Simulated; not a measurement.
**CH$_{5}$F$_{2}$GaSi: density, localisation and related maps**

Input

```
crystal:
  periodic: [false, false, false]
  atoms:
    - {symbol: C, position_ang: [0.219938, 1.197391, -0.013332]}
    - {symbol: F, position_ang: [1.845314, 1.718684, 2.274454]}
    - {symbol: F, position_ang: [-0.722302, -1.731525, -0.175225]}
    - {symbol: Ga, position_ang: [-0.802253, -0.164126, -0.999436]}
    - {symbol: Si, position_ang: [1.022074, 0.517761, 1.529727]}
    - {symbol: H, position_ang: [-0.004049, 0.031640, 2.487022]}
    - {symbol: H, position_ang: [-0.466852, 2.025553, 0.236718]}
    - {symbol: H, position_ang: [-1.644634, -0.162567, -2.312949]}
    - {symbol: H, position_ang: [2.005909, -0.541542, 1.189643]}
    - {symbol: H, position_ang: [0.980485, 1.615441, -0.696551]}
basis:
  gaussian: {orbitals: def2-TZVPD}
total_charge: 0
hamiltonian: {xc: pbe0}
output: {forces: true, orbitals: {seedname: orbitals}}
```

Launched as:

```sh
dft run input.yaml --threads 2 --pin off --max-ram 4350MiB --events-out events.jsonl --progress --plain --runs-dir runs
```

Geometry: B3LYP-D3(BJ)/def2-SVP.

The calculation used an electronic-structure code, isolated molecule in a Gaussian basis; Kohn-Sham density functional theory, functional PBE0.

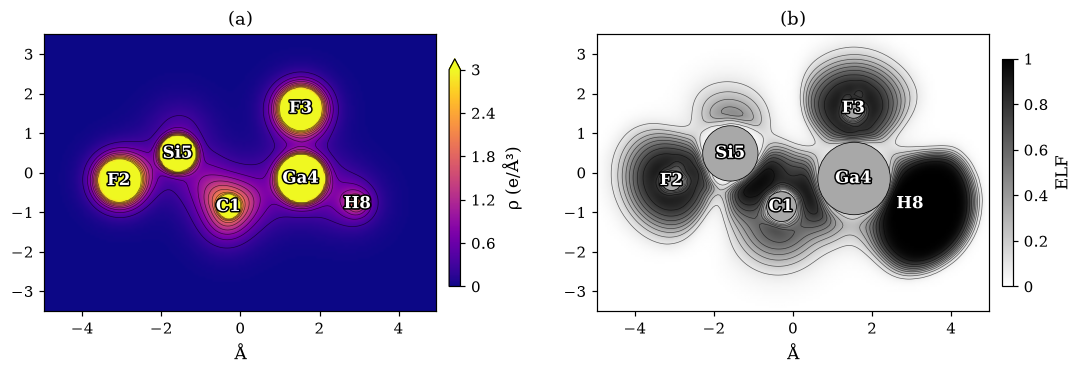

Figure 1. (a) total electron density; (b) electron localisation function on the plane of atoms Ga4, C1 and Si5. Grey discs cover the atomic cores in the ELF map.

Q: What do the fields say about this system?

A:
- The plane passes through C, F, Ga, Si and H nuclei.
- Si–F (1.64 Å): ρ is about 1.1 e/Å³ halfway; the ELF peaks at about 0.85 in the valence shell of F, 0.6 Å from its nucleus, and is about 0.55 at the midpoint.
- Ga–F (1.77 Å): ρ at the midpoint is about 0.85 e/Å³; the ELF peaks at about 0.85 in the valence shell of F, 0.5 Å from its nucleus, and is about 0.20 at the midpoint.
- C–Si (1.87 Å): ρ is about 0.97 e/Å³ halfway; the ELF peaks at about 0.95 between the atoms, as expected for localised, covalent bonding.
- C–Ga (1.97 Å): the density is about 0.77 e/Å³ at the midpoint; the ELF peaks at about 0.90 in the valence shell of C, 0.7 Å from its nucleus, and is about 0.55 at the midpoint.
- Ga–H (1.56 Å): ρ at the midpoint is about 1 e/Å³; the ELF climbs to about 1 towards the hydrogen.
- The ELF also peaks beside F2 and F3, away from the bonds: lone-pair regions.

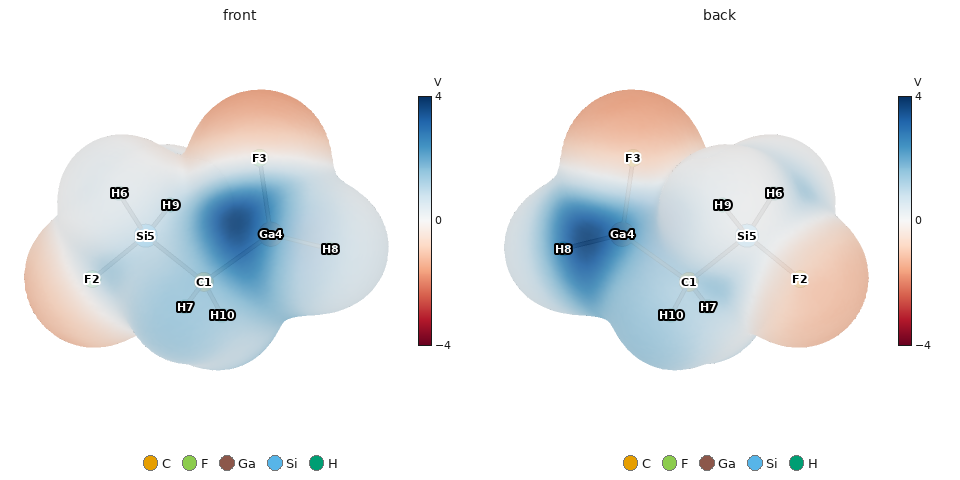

Figure 2. The molecular electrostatic potential painted on the density surface at 0.002 e/bohr³, seen from the front and from behind; the colour scale runs from red (negative) to blue (positive).

Q: Which sites attract a positive test charge, and which a negative one?

A: A positive charge is drawn to the negative regions and a negative charge to the positive ones. The most negative region (about −1.5 V) lies over F3, the most positive (about +3.5 V) over Ga4.

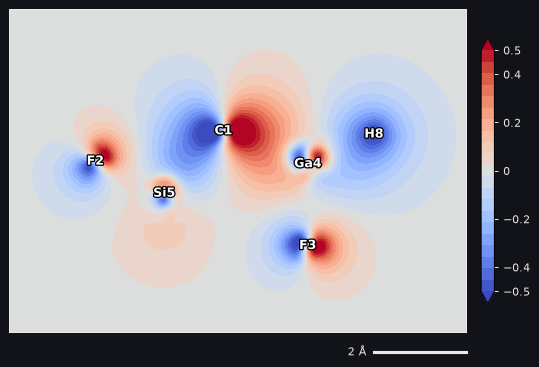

Figure 3. The HOMO on the plane of atoms F3, Ga4 and H8 (values in Å⁻³ᐟ²; the overall sign is arbitrary).

Q: Where does this orbital lie, and at what energy?

A: It lies mainly on C1 (about 35 %), Ga4 (about 20 %), H8 (about 15 %), Si5 (about 10 %) and F3 (about 10 %). Its energy is −8.66 eV.

The run behind this (10 atoms in its input) took 6.6 s of wall time on 2 threads of Intel Xeon 6975P-C (Granite Rapids). The host was shared with other jobs. The program was a development build.
